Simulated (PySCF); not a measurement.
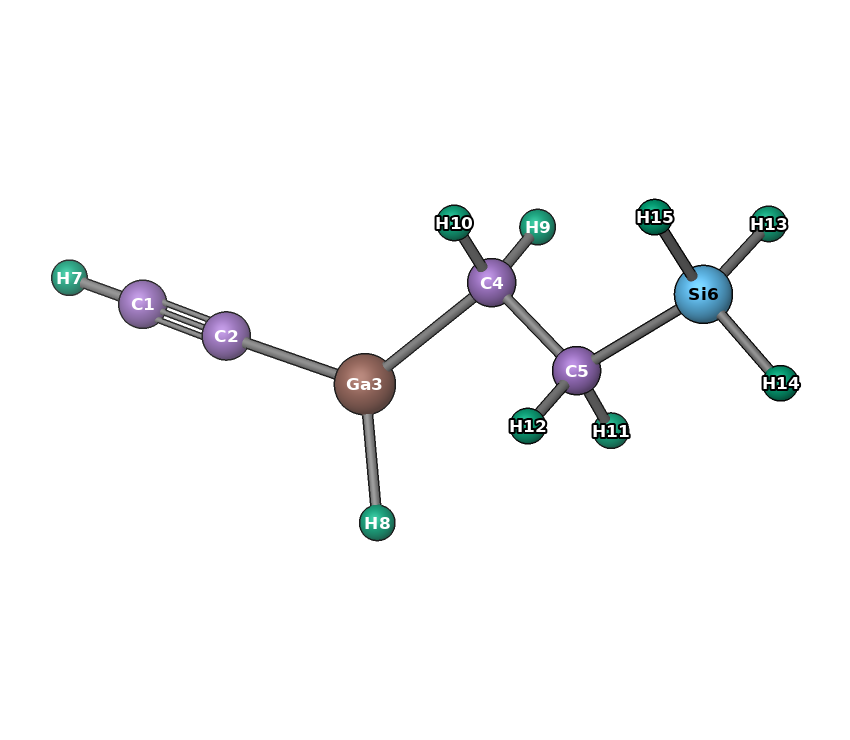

Computed geometry: GFN2-xTB optimisation. No frequency run is at hand to confirm it as a minimum. Method: B3LYP/pcJ-1 (pcSseg-1 on Ga) indirect spin-spin coupling, non-relativistic, gas phase (PySCF 2.14.0). Isotopes: 13C, 1H, 29Si.

Give the spin–spin coupling constants of these pairs, with the number of bonds between them: C5/Si6, Si6/H15, Si6/H13, Si6/H14, C4/Si6, Si6/H11, Si6/H12, Si6/H10, Si6/H9.

```csv
pair,bonds apart,J (Hz)
"C5, Si6",1,−47.7
"Si6, H15",1,−207.8
"Si6, H13",1,−207.6
"Si6, H14",1,−203.4
"C4, Si6",2,3.1
"Si6, H11",2,4.1
"Si6, H12",2,4.1
"Si6, H10",3,−4.2
"Si6, H9",3,−4.2
```

The geometry is semi-empirical. Around Ga, Si such bond lengths and angles can be off by a tenth of an ångström or more and by several degrees, and values that hang on the shape move with them.

The PySCF run behind this (15 atoms in its input) took 77 s (wall time) on one thread of Intel Xeon Platinum 8488C, with a peak memory of 1.1 GiB. The host was shared with other jobs.
